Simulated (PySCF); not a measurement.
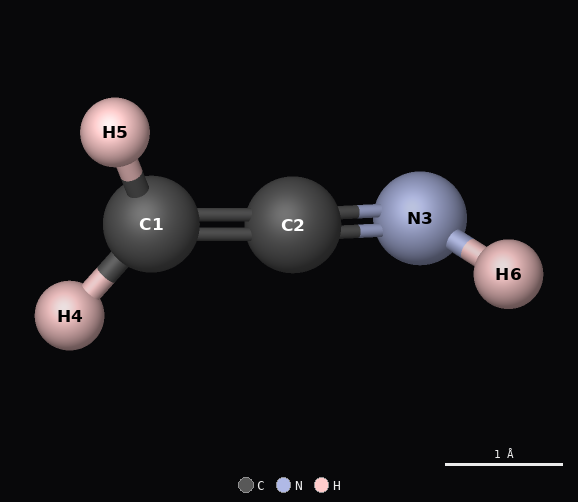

Orthographic view with a scale bar. The computed structure is the end point of a PBE0-D3(BJ)/def2-SVP optimisation. No frequency run is at hand to confirm it as a minimum.

Reconstruct the coordinates (Å) as seen: x to the right, y up, z towards the viewer, origin at the mean of the atomic positions.

```xyz
6
C2H3N
C   -0.93   0.06   0.27
C    0.29   0.06  -0.21
N    1.38   0.11  -0.75
H   -1.64  -0.72   0.00
H   -1.25   0.85   0.96
H    2.15  -0.37  -0.27
```

The PBE0-D3(BJ)/def2-SVP geometry optimisation behind this (6 atoms in its input) took 7.2 s on one thread (processor not recorded).
